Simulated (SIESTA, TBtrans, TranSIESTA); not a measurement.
# C6 chain between two Fe chains: electron transport, part 4 of 5

Aim: how much does the transmission of C6 chain between two Fe chains hang on the level of theory, and what does each level cost? The current runs along the third cell vector; the first and last atoms are layers of the leads.

SIESTA 5.4.2, TranSIESTA 5.4.2 and TBtrans 5.4.2; PBE, numerical atomic orbitals (DZP), PseudoDojo norm-conserving files converted to PSML; other levels are named step by step (the session's first sound run).

So far, conductance (G₀): step 4 (transmission at zero bias, case PBE, DZP) 0.755; step 6 (case basis SZ) 0.918; step 8 (LDA PseudoDojo norm-conserving, case functional LDA) 0.866.

### Step 9. Self-consistent junction, 0 V, case periodic cell

This step: PBE, numerical atomic orbitals (DZP), PseudoDojo norm-conserving files converted to PSML; periodic run of the junction (SIESTA 5.4.2).

Changed here: periodic cell. A periodic run needs no contour and no self-energies in its cycle; at zero bias it agrees with the open one where the leads screen well.

DEV.fdf reads:

```
SystemLabel DEV
NumberOfAtoms 18
NumberOfSpecies 2
%block ChemicalSpeciesLabel
  1 26 Fe
  2 6 C
%endblock ChemicalSpeciesLabel
LatticeConstant 1.0 Ang
%block LatticeVectors
  9.000000 0.000000 0.000000
  0.000000 9.000000 0.000000
  0.000000 0.000000 34.640400
%endblock LatticeVectors
AtomicCoordinatesFormat Ang
%block AtomicCoordinatesAndAtomicSpecies
  4.500000 4.500000 1.130000 1
  4.500000 4.500000 3.390000 1
  4.500000 4.500000 5.650000 1
  4.500000 4.500000 7.910000 1
  4.500000 4.500000 10.170000 1
  4.500000 4.500000 12.430000 1
  4.500000 4.500000 14.135200 2
  4.500000 4.500000 15.365200 2
  4.500000 4.500000 16.705200 2
  4.500000 4.500000 17.935200 2
  4.500000 4.500000 19.275200 2
  4.500000 4.500000 20.505200 2
  4.500000 4.500000 22.210400 1
  4.500000 4.500000 24.470400 1
  4.500000 4.500000 26.730400 1
  4.500000 4.500000 28.990400 1
  4.500000 4.500000 31.250400 1
  4.500000 4.500000 33.510400 1
%endblock AtomicCoordinatesAndAtomicSpecies
%block DM.InitSpin
  1 3.00
  2 3.00
  3 3.00
  4 3.00
  5 3.00
  6 3.00
  13 3.00
  14 3.00
  15 3.00
  16 3.00
  17 3.00
  18 3.00
%endblock DM.InitSpin
XC.Functional GGA
XC.Authors PBE
PAO.BasisSize DZP
PAO.EnergyShift 0.01 Ry
PAO.SplitNorm 0.15
Mesh.Cutoff 300 Ry
ElectronicTemperature 300 K
Spin polarized
MaxSCFIterations 200
SCF.MustConverge true
SCF.DM.Tolerance 0.0001
SCF.H.Tolerance 0.001 eV
SCF.Mixer.Method Pulay
SCF.Mixer.Weight 0.05
SCF.Mixer.History 10
WriteMullikenPop 1
%block kgrid.MonkhorstPack
  1 0 0 0.0
  0 1 0 0.0
  0 0 5 0.0
%endblock kgrid.MonkhorstPack
%block TS.Elecs
  Left
  Right
%endblock TS.Elecs
%block TS.Elec.Left
  HS ELEC.TSHS
  chemical-potential Left
  semi-inf-direction -A3
  electrode-position 1
  bulk true
  Eta 0.0001 eV
  Out-of-core true
  tbt.Out-of-core false
%endblock TS.Elec.Left
%block TS.Elec.Right
  HS ELEC.TSHS
  chemical-potential Right
  semi-inf-direction +A3
  electrode-position end -1
  bulk true
  Eta 0.0001 eV
  Out-of-core true
  tbt.Out-of-core false
%endblock TS.Elec.Right
%block TS.ChemPots
  Left
  Right
%endblock TS.ChemPots
%block TS.ChemPot.Left
  mu V/2
  contour.eq
    begin
      C-Left
      T-Left
    end
%endblock TS.ChemPot.Left
%block TS.Contour.C-Left
  part circle
  from -110.0 eV + V/2 to -10 kT + V/2
  points 40
  method g-legendre
%endblock TS.Contour.C-Left
%block TS.Contour.T-Left
  part tail
  from prev to inf
  points 10
  method g-fermi
%endblock TS.Contour.T-Left
%block TS.ChemPot.Right
  mu -V/2
  contour.eq
    begin
      C-Right
      T-Right
    end
%endblock TS.ChemPot.Right
%block TS.Contour.C-Right
  part circle
  from -110.0 eV - V/2 to -10 kT - V/2
  points 40
  method g-legendre
%endblock TS.Contour.C-Right
%block TS.Contour.T-Right
  part tail
  from prev to inf
  points 10
  method g-fermi
%endblock TS.Contour.T-Right
TS.Elecs.Neglect.Principal true
TS.Contours.Eq.Pole 2.5 eV
%block TS.Contours.nEq
  neq
%endblock TS.Contours.nEq
%block TS.Contour.nEq.neq
  part line
  from -|V|/2 - 5 kT to |V|/2 + 5 kT
  delta 0.02 eV
  method mid-rule
%endblock TS.Contour.nEq.neq
SaveElectrostaticPotential true
DM.UseSaveDM true
SolutionMethod diagon
TS.HS.Save true
```

Started as:

```sh
$ OMP_NUM_THREADS=1 mpirun -n 4 siesta DEV.fdf > periodic.scf0.out
```

What it wrote:

```text
[...]
initatomlists: Number of atoms, orbitals, and projectors:     18   306   264
siesta: k-grid: Number of k-points = 3
Attempting to read DM from file... Failed...
InitMesh: MESH = 96 x 96 x 384 = 3538944
[...]
iscf     Eharris(eV)        E_KS(eV)     FreeEng(eV)     dDmax    Ef(eV) dHmax(eV)
[...]
scf:   40   -41838.580008   -41838.580036   -41838.632972  0.000933 -3.357453  0.000636
   scf:   41   -41838.580012   -41838.580023   -41838.632974  0.000694 -3.357414  0.000603
   scf:   42   -41838.580022   -41838.580022   -41838.632974  0.000130 -3.357423  0.000590
   scf:   43   -41838.580035   -41838.580029   -41838.632974  0.000062 -3.357441  0.000520
[...]
SCF Convergence by DM+H criterion
max |DM_out - DM_in|         :     0.0000618185
max |H_out - H_in|      (eV) :     0.0005197913
SCF cycle converged after 43 iterations
siesta:         Total =  -41838.580029
siesta:         Fermi =      -3.357441
dhscf: Vacuum level (max, mean) =    1.148560    0.067054 eV
Job completed
```

Wall time 58 s (4 MPI ranks of Arm Neoverse V1, shared host); peak memory 1.3 GiB.

Mulliken moment by atom:

```csv
atom,Mulliken moment (μB)
Fe1,3.41
Fe2,3.41
Fe3,3.43
Fe4,3.42
Fe5,3.45
Fe6,3.42
C7,-0.01
C8,0.08
C9,0.04
C10,0.04
C11,0.08
C12,-0.01
Fe13,3.42
Fe14,3.45
Fe15,3.42
Fe16,3.43
Fe17,3.41
Fe18,3.41
```

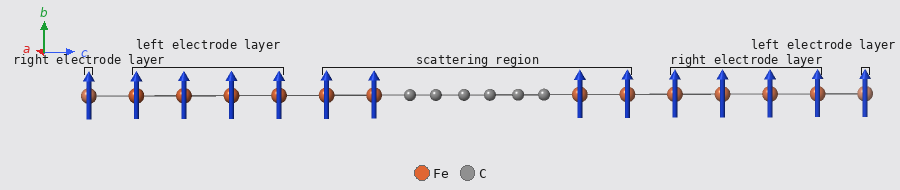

Mulliken moment as arrows, the longest 3.45 μB. Up and down stand for the sign. Arrows give size and sign along the axis of quantisation, drawn up and down the page. Some periodic images of atoms are drawn too.

The largest force on an atom between the electrode layers is 4.2 eV/Å, so this geometry lies far from its minimum at this level.

### Step 10. Transmission at zero bias, case periodic cell

This step: PBE, numerical atomic orbitals (DZP), PseudoDojo norm-conserving files converted to PSML; Hamiltonian of the periodic cell between leads' self-energies (TBtrans 5.4.2).

TBT.fdf reads:

```
TS.Voltage 0 eV
TBT.HS DEV.TSHS
%block TBT.k
  1 0 0 0.0
  0 1 0 0.0
  0 0 1 0.0
%endblock TBT.k
%block TBT.Contour.line
  from -2.0125 eV to 2.0125 eV
  delta 0.025 eV
  method mid-rule
%endblock TBT.Contour.line
TBT.T.Bulk true
TBT.DOS.Gf true
TBT.T.Eig 3
TBT.Elecs.Eta 0.0001 eV
TBT.DOS.A true
TBT.Current.Orb true
%include DEV.fdf
```

Started as:

```sh
$ OMP_NUM_THREADS=1 mpirun -n 4 tbtrans TBT.fdf > periodic.tbt0.out
```

What it wrote:

```text
[set-up: chosen lines alone; mixer, timer, moment and ruler lines and repeats of a warning are left out throughout]
                           *  WELCOME TO TBtrans  *
reinit: Reading from file TBT.fdf
reinit: System Label: DEV
tbt: Number of transport k-points = 1
tbt: Electronic temperature (reference)             =  300.0000 K
tbt: No applied bias
tbt:           >> Electrodes <<
tbt: >> Left
tbt:   Chemical shift                               =    0.000000 eV
tbt:   Electronic temperature                       =  300.000000 K
[...]
Left principal cell is perfect!
 Right principal cell is perfect!
Region (10): [A]-device
  [ 5 -- 14 ]
  [ 1 -- 4 ]
  [ 5 -- 7 ]
  [ 15 -- 18 ]
  [ 12 -- 14 ]
Region (4): [TRI] device region
tbt: [memory] sum of electrode and sparse: 1.302 MB
tbt: Estimated file size of DEV.TBT_UP.nc: 8.387 MB
[...]
Currents (ensure entire Fermi function window):
Left -> Right, V [V] / I [A]:  0.00000     V /  0.00000     A
Left -> Right, V [V] / P [W]:  0.00000     V /  0.00000     W
[...]
tbt: Estimated file size of DEV.TBT_DN.nc: 8.387 MB
[...]
Currents (ensure entire Fermi function window):
Left -> Right, V [V] / I [A]:  0.00000     V /  0.00000     A
Left -> Right, V [V] / P [W]:  0.00000     V /  0.00000     W
```

Wall time 5.2 s (4 MPI ranks); peak memory 0.2 GiB.

Each spin. The transmission by energy, zero at the Fermi level:

```csv
energy (eV),up,down
-2.000,1.38,7.7e-6
-1.500,0.312,5.4e-6
-1.000,4.5e-5,1.98
-0.500,2.1e-5,1.96
0.000,1.5e-5,1.50
0.500,1.2e-5,1.12
1.000,0.0412,0.920
1.500,1.13,0.749
2.000,2.00,1.14
```

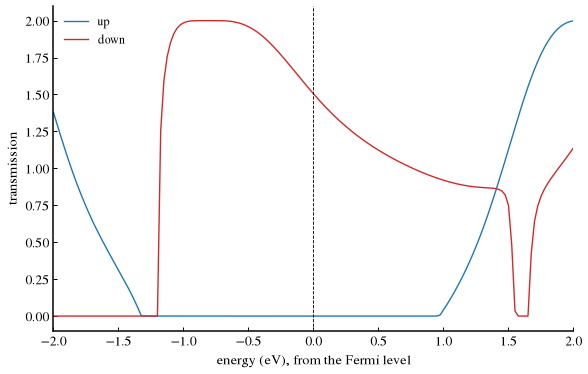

Transmission, plotted against energy.

The conductance is 0.753 G0, within 0.5 % of that of the case PBE, DZP. The largest eigenchannels at the Fermi level pass 0.75 and 0.75.

### Step 11. Self-consistent junction, 0 V, case two zetas on s and p semicore shells

This step: PBE, numerical atomic orbitals (DZP), PseudoDojo norm-conserving files converted to PSML; open system by non-equilibrium Green functions (TranSIESTA 5.4.2).

Changed here: two zetas on s and p semicore shells. A second zeta on the semicore shells lowers the energy and can shift d bands. The electrode was run again at this level first.

Changes to DEV.fdf since step 9:

```diff
@@ -58,4 +58,6 @@
 SCF.MustConverge true
-SCF.DM.Tolerance 0.0001
-SCF.H.Tolerance 0.001 eV
+SCF.DM.Tolerance 0.002
+SCF.H.Tolerance 0.03 eV
+TS.SCF.DM.Tolerance 0.0001
+TS.SCF.H.Tolerance 2.205e-04 Ry
 SCF.Mixer.Method Pulay
@@ -64,2 +66,13 @@
 WriteMullikenPop 1
+%block PAO.Basis
+Fe 4
+  n=3 0 2
+    0.0 0.0
+  n=4 0 2 P 1
+    0.0 0.0
+  n=3 1 2
+    0.0 0.0
+  n=3 2 2
+    0.0 0.0
+%endblock PAO.Basis
 %block kgrid.MonkhorstPack
@@ -150,3 +163,5 @@
 DM.UseSaveDM true
-SolutionMethod diagon
-TS.HS.Save true
+SolutionMethod transiesta
+TS.Voltage 0 eV
+TS.SCF.dQ.Converge false
+TS.Contours.nEq.Eta 0.005 eV
```

Started as:

```sh
$ OMP_NUM_THREADS=1 mpirun -n 4 siesta DEV.fdf > semicore.scf0.out
```

What it wrote:

```text
[...]
initatomlists: Number of atoms, orbitals, and projectors:     18   354   264
siesta: k-grid: Number of k-points = 3
ts: Voltage                                         =    0.0000 Volts
Attempting to read DM, EDM from TSDE file... Failed...
Attempting to read DM from file... Failed...
InitMesh: MESH = 96 x 96 x 384 = 3538944
[...]
iscf     Eharris(eV)        E_KS(eV)     FreeEng(eV)     dDmax    Ef(eV) dHmax(eV)
[...]
ts-scf:   29   -52942.332629   -52942.326890   -52942.326890  0.000746 -2.991211  0.001303
[...]
ts-q:    87.586    63.436     0.485    63.436     0.485 -0.187E-01  0.417E+02
ts-scf:   32   -52942.324295   -52942.323623   -52942.323623  0.000050 -2.991211  0.000312
[...]
SCF Convergence by DM+H criterion
max |DM_out - DM_in|         :     0.0000499083
max |H_out - H_in|      (eV) :     0.0003120567
     Q(TS) - Q(dev)          :    -0.0187399089
SCF cycle converged after 32 iterations
Total charge                  [Q]  :    128.86347     87.11779    215.98126
Excess charge                [dQ]  : -1.87399E-02
siesta:         Total =  -41840.469731
siesta:         Fermi =      -2.991211
dhscf: Vacuum level (max, mean) =    1.522673    0.436862 eV
Job completed
```

Elapsed: 65 s, on 4 MPI ranks; peak memory 1.3 GiB.

Mulliken moment by atom:

```csv
atom,Mulliken moment (μB)
Fe1,3.44
Fe2,3.44
Fe3,3.46
Fe4,3.50
Fe5,3.53
Fe6,3.39
C7,-0.02
C8,0.09
C9,0.04
C10,0.04
C11,0.09
C12,-0.02
Fe13,3.39
Fe14,3.53
Fe15,3.50
Fe16,3.46
Fe17,3.44
Fe18,3.44
```

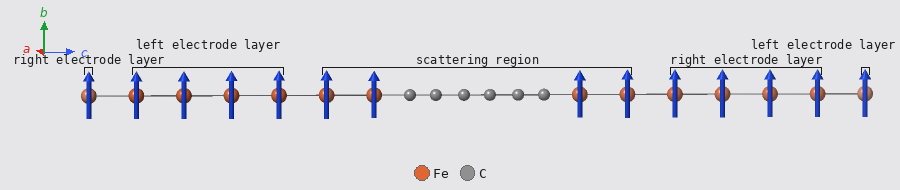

Mulliken moment as arrows, the longest 3.53 μB. Up and down stand for the sign. Arrows give size and sign along the axis of quantisation, drawn up and down the page. Some periodic images of atoms are drawn too.

The open region is not held to a fixed charge; it ends 0.019 electron under neutrality, which is small. The largest force on an atom between the electrode layers and over 3 Å from them is 4.2 eV/Å, so this geometry lies far from its minimum at this level.

### Step 12. Transmission at zero bias, case two zetas on s and p semicore shells

This step: PBE, numerical atomic orbitals (DZP), PseudoDojo norm-conserving files converted to PSML; open system by non-equilibrium Green functions (TBtrans 5.4.2).

Changes to TBT.fdf since step 10:

```diff
@@ -1,3 +1,2 @@
 TS.Voltage 0 eV
-TBT.HS DEV.TSHS
 %block TBT.k
```

Started as:

```sh
$ OMP_NUM_THREADS=1 mpirun -n 4 tbtrans TBT.fdf > semicore.tbt0.out
```

What it wrote:

```text
[set-up: chosen lines alone; mixer, timer, moment and ruler lines and repeats of a warning are left out throughout]
                           *  WELCOME TO TBtrans  *
reinit: Reading from file TBT.fdf
reinit: System Label: DEV
tbt: Number of transport k-points = 1
tbt: Electronic temperature (reference)             =  300.0000 K
tbt: No applied bias
tbt:           >> Electrodes <<
tbt: >> Left
tbt:   Chemical shift                               =    0.000000 eV
tbt:   Electronic temperature                       =  300.000000 K
[...]
Left principal cell is perfect!
 Right principal cell is perfect!
Region (10): [A]-device
  [ 5 -- 14 ]
  [ 1 -- 4 ]
  [ 5 -- 7 ]
  [ 15 -- 18 ]
  [ 12 -- 14 ]
Region (4): [TRI] device region
tbt: [memory] sum of electrode and sparse: 1.569 MB
tbt: Estimated file size of DEV.TBT_UP.nc: 9.302 MB
[...]
Currents (ensure entire Fermi function window):
Left -> Right, V [V] / I [A]:  0.00000     V /  0.00000     A
Left -> Right, V [V] / P [W]:  0.00000     V /  0.00000     W
[...]
tbt: Estimated file size of DEV.TBT_DN.nc: 9.302 MB
[...]
Currents (ensure entire Fermi function window):
Left -> Right, V [V] / I [A]:  0.00000     V /  0.00000     A
Left -> Right, V [V] / P [W]:  0.00000     V /  0.00000     W
```

It took 8.2 s on 4 MPI ranks; peak memory 0.21 GiB.

Each spin. Transmission against energy, zero at the Fermi level:

```csv
energy (eV),up,down
-2.000,1.37,8.1e-6
-1.500,0.310,5.5e-6
-1.000,4.5e-5,2.00
-0.500,2.3e-5,1.88
0.000,1.7e-5,1.51
0.500,1.3e-5,1.25
1.000,0.0505,0.965
1.500,1.11,0.692
2.000,1.98,1.10
```

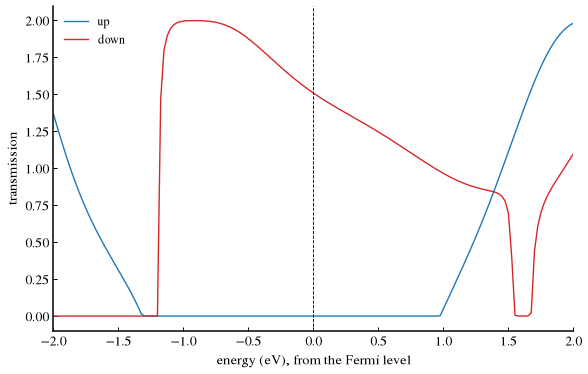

Transmission, plotted against energy.

The conductance is 0.754 G0, within 0.5 % of that of the case PBE, DZP. The largest eigenchannels at the Fermi level pass 0.75 and 0.75.

### Step 13. Levels compared

This step: transmission of one junction over levels of basis, functional and code, with cost (SIESTA post-processed).

The levels are set side by side. They share one geometry, unless a row names other leads, so they differ by the settings that each row names.

Times from shared hosts. Ladder, by row:

```csv
level,program,"T at E_F, sum over listed spins",conductance (G0),r.m.s. of T(E) from the first row,"core-minutes, all zero-bias steps"
"PBE, DZP",TBtrans,1.509,0.755,0,3.46
basis SZ,TBtrans,1.837,0.9177,0.9553,6.14
functional LDA,TBtrans,1.734,0.8664,0.445,3.1
periodic cell,TBtrans,1.505,0.7527,0.05375,4.57
two zetas on s and p semicore shells,TBtrans,1.508,0.7545,0.07019,5.22
```

1e-10 stands for smaller values and for energies where a level's lead has no channel. Table of transmission by energy, zero at the Fermi level:

```csv
energy (eV),"PBE, DZP",basis SZ,functional LDA,periodic cell,two zetas on s and p semicore shells
-2.000,1.40,1.12,1.74,1.38,1.37
-1.500,0.306,0.130,0.768,0.312,0.310
-1.000,1.99,1.84,1.85,1.98,2.00
-0.875,2.00,1.87,1.86,2.00,2.00
-0.750,1.99,1.92,1.89,2.00,1.99
-0.500,1.92,1.99,1.91,1.96,1.88
-0.400,1.86,2.00,1.90,1.90,1.80
0.000,1.51,1.84,1.73,1.50,1.51
0.500,1.16,1.35,1.35,1.12,1.25
1.000,0.971,0.788,1.03,0.961,1.02
1.500,1.86,0.302,1.89,1.88,1.81
1.650,1.51,0.163,2.38,1.55,1.48
2.000,3.14,1.6e-5,3.10,3.14,3.08
```

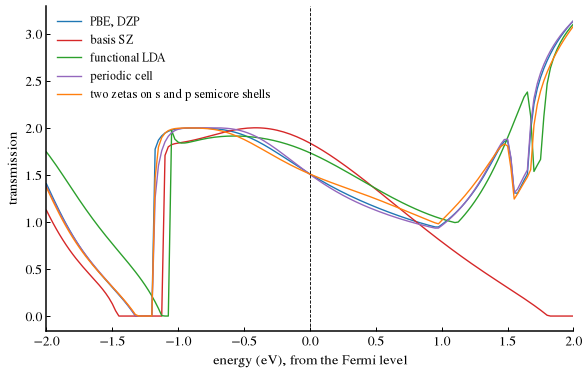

Transmission, plotted against energy.

(Continued in part 5 of 5.)

[Logs are printed without paths, hosts, clocks, repeated set-up lines and the standing remarks that a program may print on its own settings, such as how far it seeks lower states.]

[Hosts, paths, dates, database ids (printed as entryN), source tags and the programs' standing remarks are cut or masked in the printed files.]

[The hand estimate by Mott's formula is printed only where it lies within 25 % of the full integral.]
